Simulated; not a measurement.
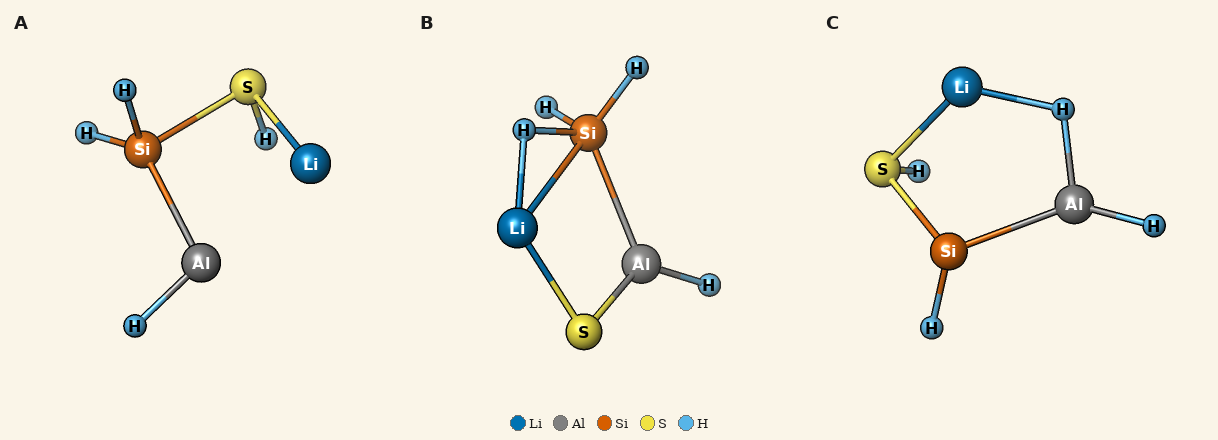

3 stationary structures of one formula. Geometries: PBE-D4/def2-SVP. Electronic energies: PBE-D4/def2-SVP, without zero-point energy. No frequency run is at hand to confirm each as a minimum. Each is one conformer, not always the lowest.

Rank them by energy, lowest first.

Answer. B is lowest (Cs); C lies 162.8 kJ/mol above it (C1), A lies 184.4 kJ/mol above it (C1).

Cost: 3 timed runs behind this (inputs of 8 atoms) took 28 to 44 s of wall time each, on 2 threads of Arm Neoverse V2. The hosts were shared, and the program was a development build.
